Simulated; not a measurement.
## Electronic structure of BrH₇OSi₃ in real space

Input

```
crystal:
  periodic: [false, false, false]
  atoms:
    - {symbol: Br, position_ang: [-1.969127, -0.033137, 3.025062]}
    - {symbol: O, position_ang: [-0.909560, 2.949562, 2.337579]}
    - {symbol: Si, position_ang: [-0.291587, 1.461388, 2.761177]}
    - {symbol: Si, position_ang: [0.943780, 0.779928, 0.898443]}
    - {symbol: Si, position_ang: [-0.407391, 1.272476, -0.961844]}
    - {symbol: H, position_ang: [-1.508200, 3.386352, 2.957232]}
    - {symbol: H, position_ang: [0.393910, 1.514364, 4.083609]}
    - {symbol: H, position_ang: [2.242180, 1.516542, 0.827620]}
    - {symbol: H, position_ang: [1.220484, -0.681831, 1.011681]}
    - {symbol: H, position_ang: [0.163784, 0.677809, -2.206432]}
    - {symbol: H, position_ang: [-0.497399, 2.751301, -1.124395]}
    - {symbol: H, position_ang: [-1.770095, 0.713539, -0.733158]}
basis:
  gaussian:
    orbitals: def2-SVPD
output: {forces: true, orbitals: {seedname: orbitals}}
hamiltonian:
  xc: pbe0
```

Launched as:

```sh
dft run input.yaml --threads 2 --pin off --max-ram 5220MiB --events-out events.jsonl --progress --plain --runs-dir runs
```

Geometry: B3LYP-D3(BJ)/def2-SVP.

All numbers below come from an electronic-structure code, isolated molecule in a Gaussian basis; Kohn-Sham density functional theory, functional PBE0.

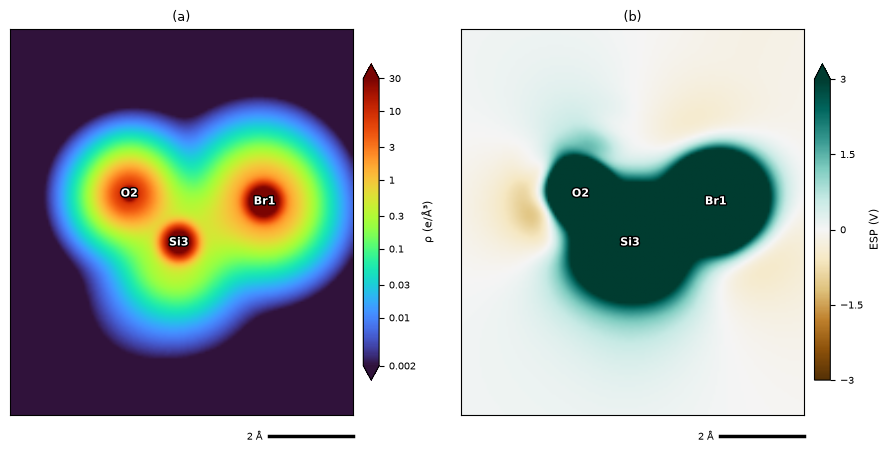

Figure 1. (a) total electron density; (b) electrostatic potential on the plane of atoms Br1, Si3 and O2.

Describe what can be read from this map.

Answer. Atoms in the plane: Br, O and Si.
Si–O (1.67 Å): ρ at the midpoint is about 1.1 e/Å³.
Si–Br (2.26 Å): ρ is about 0.71 e/Å³ halfway, with its minimum of 0.53 e/Å³ about 0.8 Å from Si.
In this plane, outside the dense part of the molecule, the potential is most negative (−1.1 V) near O2.

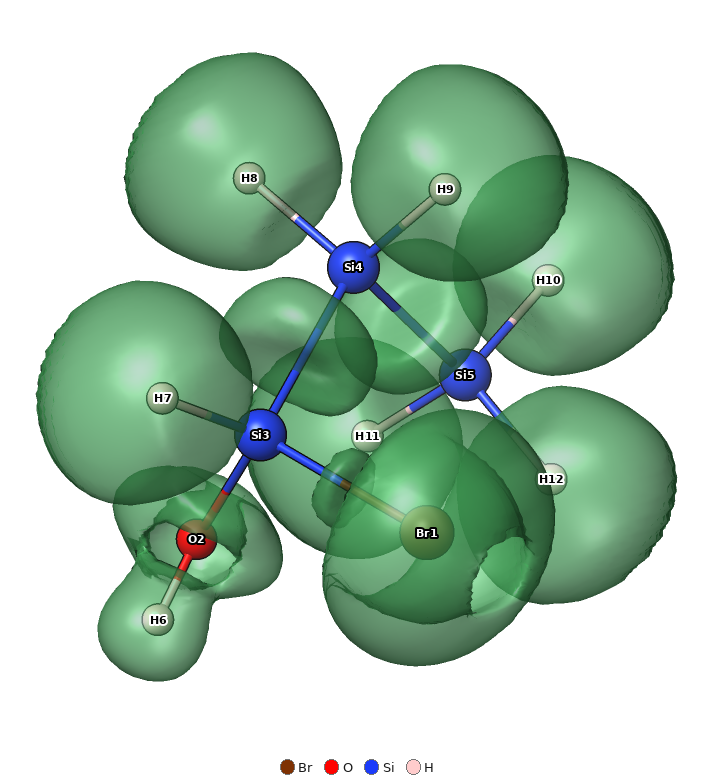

Figure 2. Isosurface of the electron localisation function at 0.8 (green), seen at an oblique angle. Core shells and regions of very low density are left out.

Where are the electrons localised?

Answer. At this value the surface marks out one region between bonded Br–Si atoms (shared pairs), two regions between bonded Si–Si atoms (shared pairs), six regions around hydrogen nuclei, one ring or bowl of non-bonding electrons around Br and one joined region spread over several atoms (H, O), in which their bonds and any lone pairs are merged.


Si–O (1.67 Å): the ELF peaks at about 0.90 between the atoms: a polar covalent bond. Si–Br (2.26 Å): the ELF peaks at about 0.85 between the atoms (a polar covalent bond).

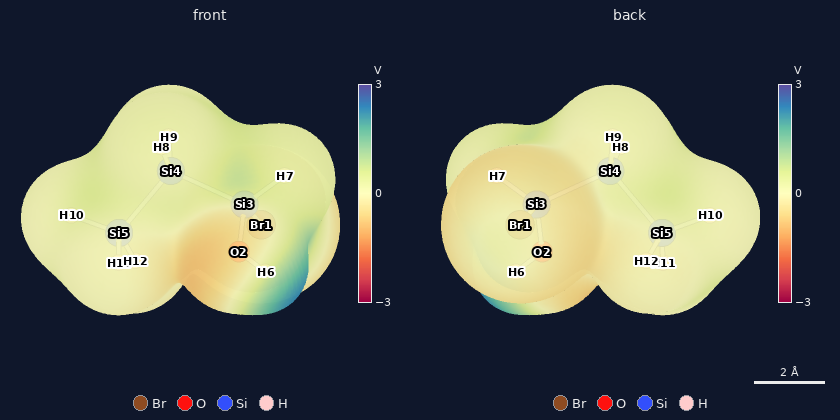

Figure 3. The electrostatic potential painted on the density surface at 0.001 e/bohr³, seen from the front and from behind; the colour scale runs from red (negative) to blue (positive).

Which sites attract a positive test charge, and which a negative one?

Answer. A positive charge is drawn to the negative regions and a negative charge to the positive ones. The most negative region (about −0.8 V) lies over O2, the most positive (about +2.2 V) over H6.

How polar is the molecule by this calculation?

Answer. Its dipole moment is 1.32 D.

Cost: the run behind this (12 atoms in its input) needed 30 s on 2 threads of AMD EPYC (Zen 3). The host was shared, and the program was a development build.
